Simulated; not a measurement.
# Heat capacity of YAs from its phonons

YAs in the hexagonal space group P6₃/mmc; a = 4.873 Å and c = 5.685 Å. The phonons behind the curve were computed with PBEsol by density-functional perturbation theory on 2 × 2 × 2 wavevectors (a plane-wave cutoff of 420 eV and 12 × 12 × 8 k-points), at the computed lattice constants.

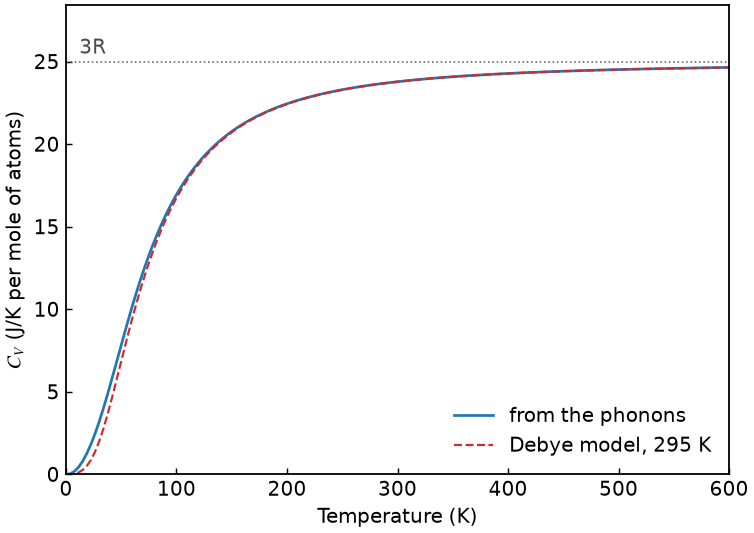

At 300 K the heat capacity is 23.8 J/K per mole of atoms, 95 % of the classical 3R = 24.9. It passes half of the classical value at 71 K. The highest phonon frequency is 214 cm⁻¹, which corresponds to 307 K: far below that temperature the stiffest modes are hardly excited. The dashed line is a Debye model with 295 K, taken from the second moment of the spectrum. It departs most near 34 K, where it is 1.2 J/K lower than the sum over the computed modes. The calculation is harmonic and at constant volume, so a measured heat capacity at constant pressure lies somewhat higher at high temperature.

The structure was drawn up for calculations; no measured crystal of this kind stands behind it.

Cost of the run (DFPT phonons, PBEsol, YAs, 4 atoms, k-mesh 12×12×8, cutoff 420 eV, q-mesh 2×2×2): 10 min of wall time on 4 threads of Arm Neoverse V1, shared host.
